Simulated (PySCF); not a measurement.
C₂H₈O₂Si₃ (SMILES C#C[SiH2]O[SiH2][SiH2]O)

Input

```
{"job": {"kind": "uv", "xc": "PBE0", "basis": "def2-SVPD", "nstates": 8, "ntriplets": 3}, "charge": 0, "multiplicity": 1}
C      3.627787     0.738661     1.548709
C      2.975808     0.098922     0.767013
Si     1.968035    -0.893235    -0.431460
O      0.486108    -1.127178     0.170954
Si    -1.001465    -0.784020     0.739697
Si    -2.207726     0.033057    -1.023992
O     -3.639124     0.353781    -0.307399
H      4.200417     1.298526     2.232189
H      1.832076    -0.142518    -1.683074
H      2.531108    -2.234055    -0.577697
H     -1.428934    -2.075562     1.297000
H     -0.801247     0.136236     1.869700
H     -1.719031     1.265739    -1.672978
H     -2.449733    -0.877814    -2.159524
H     -4.378492     0.711795    -0.791050
```

Command:

```sh
OMP_NUM_THREADS=1 python probes_run.py task.json out
```

Geometry: GFN2-xTB.

Theory: PySCF, PBE0/def2-SVPD, SCF density, gas phase.

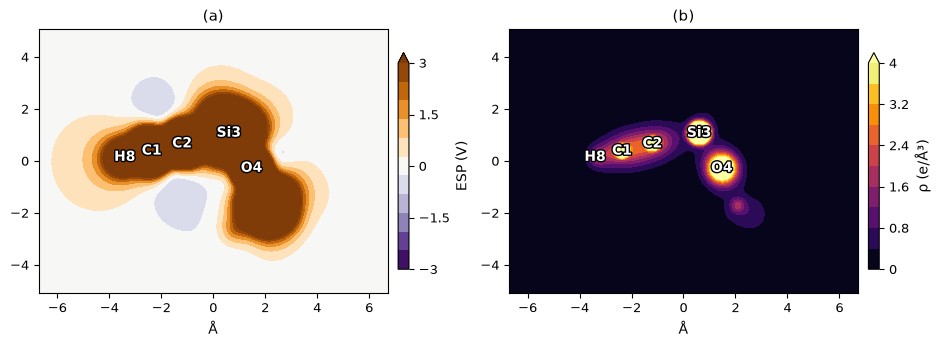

Figure 1. (a) molecular electrostatic potential; (b) electron density on the plane of atoms C2, Si3 and O4.

**What do the fields say about this system?**

Atoms in the plane: C, Si, O and H. C–C (1.20 Å): ρ at the midpoint is about 2.7 e/Å³. Si–O (1.62 Å): the density is about 1.1 e/Å³ at the midpoint. C–Si (1.85 Å): ρ is about 0.94 e/Å³ halfway. C–H (1.05 Å): the density is about 2.1 e/Å³ at the midpoint. In this plane, outside the dense part of the molecule, the potential is most negative (−0.8 V) near C2.

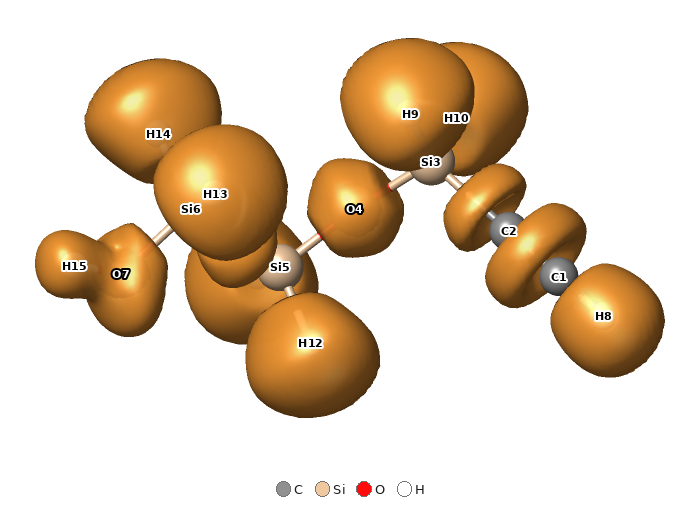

Figure 2. Isosurface of the electron localisation function at 0.75 (orange), seen across its widest extent. Only the valence region is drawn (cores and ρ < 0.01 e/Å³ removed).

**Describe the localisation domains.**

At this value the surface marks out one region between bonded C–C atoms (shared pairs), one region between bonded C–Si atoms (shared pairs), one region between bonded Si–Si atoms (shared pairs), seven regions around hydrogen nuclei, one region wrapped around O (its lone pairs, merged into a ring or cap) and one joined region spread over several atoms (H, O), in which their bonds and any lone pairs are merged. Along the contacts the grid gives the following. C–C (1.20 Å): the ELF peaks at about 0.85 between the atoms (a short, multiple covalent bond). Si–O (1.62 Å): the ELF peaks at about 0.85 between the atoms; a short, strongly polar bond.

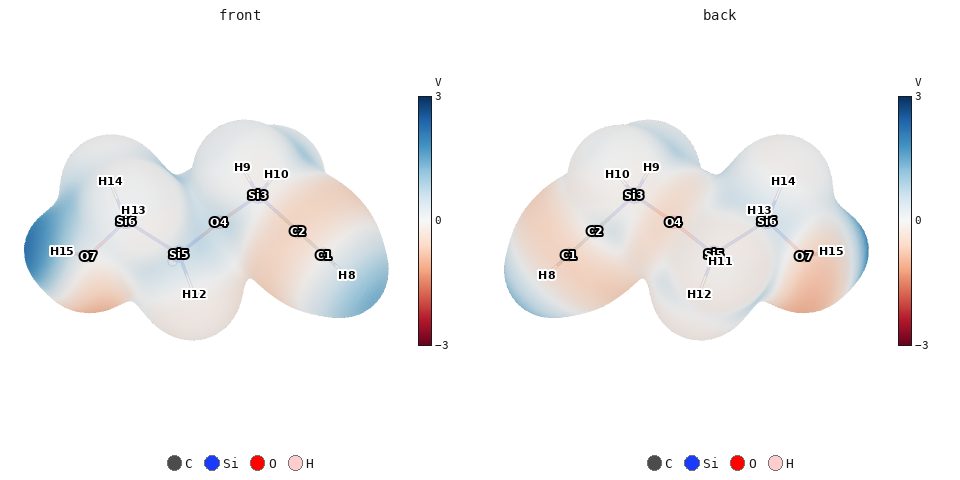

Figure 3. The molecular electrostatic potential painted on the density surface at 0.001 e/bohr³, seen from the front and from behind; red is negative and blue positive.

**Where is the surface potential most negative and most positive?**

The most negative region (about −1.0 V, or −23 kcal/mol for a unit charge) lies over O7, the most positive (about +2.1 V, or +48 kcal/mol for a unit charge) over H15.

**How polar is the molecule by this calculation?**

Its dipole moment is 1.25 D.

Cost: the TDDFT PBE0/def2-SVPD run behind this (15 atoms in its input) needed 84 s on one thread of Arm Neoverse N1, with a peak memory of 0.89 GiB. The host was shared, so the time is rough.
